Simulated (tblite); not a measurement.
# Geometry relaxation of C3H7Si (part 1 of 2)

System: C3H7Si, multiplicity 2.
Method: GFN2-xTB geometry optimisation, gas phase (tblite 0.8.0).

It belongs to a series of runs on one base structure; here: X = H replaced by cPr.

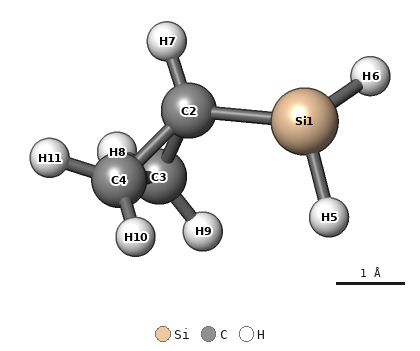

Fig. 1: The structure as given in the input (ball-and-stick view, seen at a tilt; atoms are numbered from 1 in the order of the input). Bond lengths as drawn: C–C 1.49 to 1.50 Å, C–H 1.08 to 1.09 Å, C–Si 1.88 Å and H–Si 1.48 Å.

Input
```
{"job": {"kind": "relax", "xc": "GFN2-xTB", "basis": "xTB"}, "charge": 0, "multiplicity": 2}
Si     1.852600     0.388400     0.195600
C      0.013200     0.303700     0.593000
C     -0.967100     0.216700    -0.521800
C     -0.727600    -0.975500     0.333000
H      2.146300    -0.427300    -0.998900
H      2.226400     1.797200    -0.076800
H     -0.263200     0.878500     1.472300
H     -1.914100     0.747200    -0.402400
H     -0.628300     0.176200    -1.552800
H     -0.224600    -1.830300    -0.106700
H     -1.508200    -1.272000     1.039600
```

The first line tells a small driver script what to run in tblite; the rest is the geometry in Å.

Hardware: 1 CPU thread, shared host.

Run as:
```bash
OMP_NUM_THREADS=1 python <driver script> task.json out
```

Output
```
step      E/eV     max force
  0    -316.26182    0.903
  1    -316.28569    0.502
  2    -316.29581    0.313
  3    -316.30295    0.207
  4    -316.30560    0.200
  5    -316.31020    0.123
  6    -316.31143    0.111
  7    -316.31237    0.070
  8    -316.31278    0.044
  9    -316.31305    0.036
 10    -316.31325    0.036
 11    -316.31346    0.039
 12    -316.31366    0.032
 13    -316.31384    0.039
 14    -316.31403    0.052
 15    -316.31429    0.063
 16    -316.31460    0.067
 17    -316.31484    0.045
 18    -316.31496    0.034
 19    -316.31503    0.029
 20    -316.31511    0.030
 21    -316.31523    0.042
 22    -316.31537    0.038
 23    -316.31547    0.023
 24    -316.31552    0.019
 25    -316.31555    0.017
 26    -316.31557    0.012
 27    -316.31559    0.013
 28    -316.31561    0.010
```

Trajectory as extended XYZ (Å, eV, eV/Å), 29 frames, from step=0 to step=28
```
11
Properties=species:S:1:pos:R:3:forces:R:3 step=0 energy=-316.26182
Si    1.8526    0.3884    0.1956   -0.0770   0.3200  -0.5690
C     0.0132    0.3037    0.5930    0.8410  -0.1570   0.2880
C    -0.9671    0.2167   -0.5218   -0.7430   0.2500  -0.4360
C    -0.7276   -0.9755    0.3330   -0.4400  -0.2970   0.4380
H     2.1463   -0.4273   -0.9989    0.0320   0.0390   0.2500
H     2.2264    1.7972   -0.0768    0.0110  -0.3090   0.1690
H    -0.2632    0.8785    1.4723   -0.2500  -0.1180  -0.0960
H    -1.9141    0.7472   -0.4024    0.2580  -0.1490  -0.1100
H    -0.6283    0.1762   -1.5528    0.0310   0.1130   0.2040
H    -0.2246   -1.8303   -0.1067    0.0840   0.2040   0.1140
H    -1.5082   -1.2720    1.0396    0.2520   0.1030  -0.2510
11
Properties=species:S:1:pos:R:3:forces:R:3 step=1 energy=-316.28569
Si    1.8515    0.3929    0.1875    0.0130   0.2210  -0.4510
C     0.0253    0.3014    0.5971    0.0150  -0.3480  -0.0820
C    -0.9777    0.2202   -0.5281    0.0750  -0.2470   0.2600
C    -0.7339   -0.9797    0.3393    0.0340   0.3290  -0.0910
H     2.1468   -0.4268   -0.9954    0.0520  -0.0130   0.1570
H     2.2265    1.7928   -0.0744    0.0460  -0.1640   0.1320
H    -0.2668    0.8768    1.4709   -0.1800  -0.1070  -0.0830
H    -1.9104    0.7451   -0.4040   -0.0860   0.0720  -0.0560
H    -0.6279    0.1778   -1.5499    0.0300   0.0870   0.0620
H    -0.2234   -1.8274   -0.1051    0.0430   0.1740   0.1080
H    -1.5046   -1.2705    1.0360   -0.0410  -0.0020   0.0440
11
Properties=species:S:1:pos:R:3:forces:R:3 step=2 energy=-316.29581
Si    1.8514    0.3976    0.1782   -0.0330   0.1120  -0.2900
C     0.0290    0.2955    0.5971   -0.0820  -0.1300   0.0020
C    -0.9797    0.2175   -0.5260    0.1210  -0.1200   0.1290
C    -0.7352   -0.9759    0.3397    0.0700   0.0570  -0.0770
H     2.1477   -0.4268   -0.9919    0.0750  -0.0700   0.0510
H     2.2273    1.7890   -0.0716    0.0780  -0.0120   0.0930
H    -0.2706    0.8747    1.4692   -0.1090  -0.1420  -0.1290
H    -1.9106    0.7455   -0.4053   -0.0900   0.0810  -0.0310
H    -0.6273    0.1796   -1.5481    0.0110   0.0650   0.0770
H    -0.2224   -1.8239   -0.1030    0.0210   0.1620   0.0980
H    -1.5041   -1.2701    1.0357   -0.0620  -0.0010   0.0770
11
Properties=species:S:1:pos:R:3:forces:R:3 step=3 energy=-316.30295
Si    1.8501    0.4040    0.1639   -0.1100  -0.0150  -0.0630
C     0.0317    0.2888    0.5984   -0.0910   0.0290  -0.0310
C    -0.9802    0.2142   -0.5234    0.0270   0.0620   0.0390
C    -0.7357   -0.9742    0.3396   -0.0180  -0.0810   0.0490
H     2.1503   -0.4286   -0.9881    0.1000  -0.1410  -0.0840
H     2.2299    1.7859   -0.0672    0.1140   0.1670   0.0420
H    -0.2762    0.8693    1.4645   -0.0630  -0.1050  -0.0610
H    -1.9122    0.7474   -0.4071   -0.0080   0.0300  -0.0110
H    -0.6266    0.1826   -1.5443    0.0170   0.0370   0.0360
H    -0.2211   -1.8171   -0.0989    0.0690   0.0120   0.0220
H    -1.5047   -1.2695    1.0366   -0.0380   0.0050   0.0620
11
Properties=species:S:1:pos:R:3:forces:R:3 step=4 energy=-316.30560
Si    1.8478    0.4060    0.1580   -0.0920  -0.0240  -0.0180
C     0.0315    0.2867    0.5981   -0.0720   0.0670  -0.0250
C    -0.9803    0.2140   -0.5217   -0.0180   0.0770  -0.0170
C    -0.7364   -0.9745    0.3406   -0.0290  -0.0890   0.0460
H     2.1528   -0.4315   -0.9881    0.0960  -0.1390  -0.0990
H     2.2326    1.7874   -0.0650    0.1060   0.1660   0.0320
H    -0.2793    0.8659    1.4621   -0.0500  -0.0690  -0.0120
H    -1.9127    0.7484   -0.4080    0.0090   0.0180   0.0000
H    -0.6260    0.1843   -1.5425    0.0150   0.0260   0.0290
H    -0.2193   -1.8147   -0.0972    0.0680  -0.0320   0.0040
H    -1.5053   -1.2693    1.0379   -0.0330   0.0000   0.0610
11
Properties=species:S:1:pos:R:3:forces:R:3 step=5 energy=-316.31020
Si    1.8413    0.4100    0.1448    0.0030   0.0010   0.0070
C     0.0294    0.2838    0.5967   -0.0250   0.0990  -0.0100
C    -0.9812    0.2151   -0.5189   -0.0900   0.0260  -0.0800
C    -0.7385   -0.9764    0.3432   -0.0360  -0.0470  -0.0050
H     2.1605   -0.4409   -0.9904    0.0640  -0.0800  -0.0660
H     2.2407    1.7942   -0.0594    0.0600   0.0710   0.0190
H    -0.2870    0.8575    1.4575   -0.0280   0.0210   0.0980
H    -1.9135    0.7509   -0.4097    0.0100   0.0050   0.0200
H    -0.6245    0.1883   -1.5381    0.0110   0.0020  -0.0070
H    -0.2140   -1.8110   -0.0937    0.0340  -0.0870  -0.0120
H    -1.5077   -1.2688    1.0421   -0.0040  -0.0100   0.0350
11
Properties=species:S:1:pos:R:3:forces:R:3 step=6 energy=-316.31143
Si    1.8394    0.4111    0.1410    0.0340   0.0140  -0.0130
C     0.0278    0.2845    0.5959   -0.0180   0.0740  -0.0050
C    -0.9826    0.2155   -0.5189   -0.0760  -0.0170  -0.0580
C    -0.7395   -0.9775    0.3437   -0.0190  -0.0100  -0.0290
H     2.1639   -0.4451   -0.9922    0.0440  -0.0370  -0.0250
H     2.2442    1.7976   -0.0575    0.0380   0.0130   0.0170
H    -0.2898    0.8554    1.4577   -0.0180   0.0360   0.1030
H    -1.9138    0.7519   -0.4099   -0.0120   0.0080   0.0200
H    -0.6238    0.1896   -1.5370    0.0060  -0.0020  -0.0220
H    -0.2119   -1.8113   -0.0929    0.0040  -0.0680  -0.0010
H    -1.5086   -1.2689    1.0441    0.0160  -0.0100   0.0130
11
Properties=species:S:1:pos:R:3:forces:R:3 step=7 energy=-316.31237
Si    1.8388    0.4121    0.1382    0.0300   0.0180  -0.0320
C     0.0259    0.2866    0.5951   -0.0140   0.0320  -0.0020
C    -0.9847    0.2154   -0.5198   -0.0370  -0.0400  -0.0170
C    -0.7404   -0.9783    0.3432    0.0070   0.0220  -0.0340
H     2.1672   -0.4489   -0.9941    0.0240   0.0050   0.0180
H     2.2476    1.8004   -0.0557    0.0220  -0.0320   0.0150
H    -0.2921    0.8545    1.4600   -0.0040   0.0260   0.0650
H    -1.9145    0.7528   -0.4095   -0.0340   0.0060   0.0110
H    -0.6232    0.1904   -1.5368   -0.0050  -0.0030  -0.0270
H    -0.2103   -1.8130   -0.0923   -0.0260  -0.0270   0.0140
H    -1.5089   -1.2692    1.0458    0.0360  -0.0070  -0.0110
11
Properties=species:S:1:pos:R:3:forces:R:3 step=8 energy=-316.31278
Si    1.8391    0.4127    0.1367    0.0040   0.0110  -0.0270
C     0.0248    0.2883    0.5947   -0.0100   0.0090  -0.0040
C    -0.9864    0.2147   -0.5206   -0.0110  -0.0250   0.0040
C    -0.7407   -0.9785    0.3424    0.0200   0.0270  -0.0200
H     2.1691   -0.4504   -0.9947    0.0170   0.0180   0.0300
H     2.2494    1.8010   -0.0548    0.0200  -0.0370   0.0120
H    -0.2930    0.8547    1.4623    0.0060   0.0080   0.0230
H    -1.9153    0.7533   -0.4091   -0.0360  -0.0030   0.0020
H    -0.6230    0.1906   -1.5373   -0.0150  -0.0010  -0.0200
H    -0.2102   -1.8143   -0.0918   -0.0330  -0.0040   0.0180
H    -1.5083   -1.2695    1.0463    0.0380  -0.0040  -0.0180
11
Properties=species:S:1:pos:R:3:forces:R:3 step=9 energy=-316.31305
Si    1.8393    0.4133    0.1353   -0.0230   0.0010  -0.0100
C     0.0240    0.2896    0.5945   -0.0060   0.0000  -0.0080
C    -0.9878    0.2140   -0.5213    0.0030   0.0040   0.0110
C    -0.7405   -0.9782    0.3417    0.0220   0.0190  -0.0020
H     2.1706   -0.4510   -0.9945    0.0160   0.0180   0.0270
H     2.2510    1.8007   -0.0540    0.0240  -0.0260   0.0080
H    -0.2935    0.8550    1.4642    0.0130  -0.0070  -0.0110
H    -1.9165    0.7535   -0.4089   -0.0290  -0.0140  -0.0050
H    -0.6233    0.1908   -1.5380   -0.0240   0.0000  -0.0080
H    -0.2107   -1.8153   -0.0912   -0.0260   0.0050   0.0120
H    -1.5071   -1.2697    1.0462    0.0300  -0.0010  -0.0140
11
Properties=species:S:1:pos:R:3:forces:R:3 step=10 energy=-316.31325
Si    1.8389    0.4138    0.1340   -0.0340  -0.0050   0.0090
C     0.0235    0.2905    0.5942   -0.0020   0.0010  -0.0110
C    -0.9888    0.2136   -0.5216    0.0070   0.0250   0.0080
C    -0.7401   -0.9776    0.3411    0.0160   0.0070   0.0090
H     2.1720   -0.4511   -0.9938    0.0160   0.0110   0.0160
H     2.2525    1.8000   -0.0532    0.0260  -0.0110   0.0050
H    -0.2936    0.8551    1.4653    0.0160  -0.0130  -0.0280
H    -1.9179    0.7533   -0.4088   -0.0200  -0.0230  -0.0080
H    -0.6239    0.1909   -1.5385   -0.0290   0.0020   0.0020
H    -0.2115   -1.8158   -0.0905   -0.0120   0.0050   0.0020
H    -1.5058   -1.2699    1.0459    0.0170   0.0010  -0.0030
11
Properties=species:S:1:pos:R:3:forces:R:3 step=11 energy=-316.31346
Si    1.8378    0.4144    0.1326   -0.0280  -0.0080   0.0250
C     0.0230    0.2915    0.5936    0.0030   0.0040  -0.0140
C    -0.9900    0.2137   -0.5218    0.0030   0.0350   0.0030
C    -0.7393   -0.9769    0.3408    0.0020  -0.0060   0.0140
H     2.1739   -0.4511   -0.9927    0.0150   0.0030   0.0040
H     2.2549    1.7990   -0.0522    0.0270   0.0020   0.0020
H    -0.2935    0.8548    1.4659    0.0150  -0.0120  -0.0340
H    -1.9197    0.7526   -0.4089   -0.0110  -0.0290  -0.0090
H    -0.6253    0.1911   -1.5390   -0.0310   0.0040   0.0080
H    -0.2126   -1.8163   -0.0897    0.0060   0.0030  -0.0120
H    -1.5039   -1.2700    1.0455    0.0000   0.0030   0.0120
11
Properties=species:S:1:pos:R:3:forces:R:3 step=12 energy=-316.31366
Si    1.8363    0.4148    0.1316   -0.0040  -0.0060   0.0310
C     0.0224    0.2926    0.5928    0.0050   0.0040  -0.0140
C    -0.9910    0.2143   -0.5219   -0.0050   0.0260  -0.0020
C    -0.7385   -0.9762    0.3405   -0.0120  -0.0150   0.0090
H     2.1762   -0.4510   -0.9915    0.0130  -0.0020  -0.0030
H     2.2578    1.7980   -0.0511    0.0250   0.0070   0.0010
H    -0.2932    0.8543    1.4659    0.0090  -0.0030  -0.0280
H    -1.9219    0.7514   -0.4092   -0.0080  -0.0280  -0.0050
H    -0.6272    0.1914   -1.5394   -0.0290   0.0060   0.0090
H    -0.2135   -1.8168   -0.0892    0.0200   0.0040  -0.0240
H    -1.5021   -1.2701    1.0455   -0.0140   0.0060   0.0240
11
Properties=species:S:1:pos:R:3:forces:R:3 step=13 energy=-316.31384
Si    1.8349    0.4151    0.1313    0.0260  -0.0020   0.0260
C     0.0218    0.2936    0.5917    0.0050   0.0000  -0.0110
C    -0.9920    0.2152   -0.5218   -0.0140   0.0020  -0.0040
C    -0.7379   -0.9757    0.3404   -0.0220  -0.0160   0.0000
H     2.1786   -0.4510   -0.9904    0.0090  -0.0030  -0.0030
H     2.2610    1.7972   -0.0501    0.0200   0.0060   0.0020
H    -0.2927    0.8538    1.4655    0.0020   0.0090  -0.0150
H    -1.9242    0.7498   -0.4095   -0.0090  -0.0210   0.0010
H    -0.6295    0.1918   -1.5397   -0.0230   0.0070   0.0030
H    -0.2140   -1.8171   -0.0892    0.0260   0.0090  -0.0280
H    -1.5007   -1.2701    1.0459   -0.0200   0.0090   0.0280
11
Properties=species:S:1:pos:R:3:forces:R:3 step=14 energy=-316.31403
Si    1.8341    0.4153    0.1316    0.0500   0.0010   0.0150
C     0.0213    0.2946    0.5903    0.0040  -0.0080  -0.0060
C    -0.9931    0.2161   -0.5218   -0.0210  -0.0270  -0.0030
C    -0.7377   -0.9755    0.3402   -0.0230  -0.0110  -0.0080
H     2.1811   -0.4509   -0.9894    0.0040  -0.0010   0.0010
H     2.2646    1.7964   -0.0490    0.0140   0.0010   0.0040
H    -0.2921    0.8536    1.4647   -0.0060   0.0200  -0.0030
H    -1.9268    0.7478   -0.4098   -0.0130  -0.0100   0.0080
H    -0.6323    0.1923   -1.5399   -0.0150   0.0070  -0.0050
H    -0.2141   -1.8171   -0.0897    0.0230   0.0170  -0.0260
H    -1.4996   -1.2699    1.0468   -0.0180   0.0100   0.0240
11
Properties=species:S:1:pos:R:3:forces:R:3 step=15 energy=-316.31429
Si    1.8340    0.4156    0.1324    0.0630   0.0020   0.0000
C     0.0207    0.2958    0.5883    0.0020  -0.0160  -0.0010
C    -0.9951    0.2167   -0.5218   -0.0250  -0.0530  -0.0020
C    -0.7378   -0.9754    0.3399   -0.0170  -0.0020  -0.0140
H     2.1845   -0.4507   -0.9878    0.0000   0.0010   0.0070
H     2.2698    1.7954   -0.0475    0.0080  -0.0030   0.0070
H    -0.2913    0.8537    1.4635   -0.0130   0.0270   0.0050
H    -1.9305    0.7448   -0.4101   -0.0160   0.0040   0.0180
H    -0.6365    0.1931   -1.5404   -0.0060   0.0040  -0.0140
H    -0.2138   -1.8168   -0.0909    0.0130   0.0270  -0.0180
H    -1.4985   -1.2694    1.0485   -0.0090   0.0090   0.0120
```

Run time: the GFN2-xTB geometry optimisation behind this (11 atoms in its input) needed 0.11 s on one thread of Arm Neoverse V1, with a peak memory of 0.18 GiB. The machine was shared with other jobs, which can slow a run.
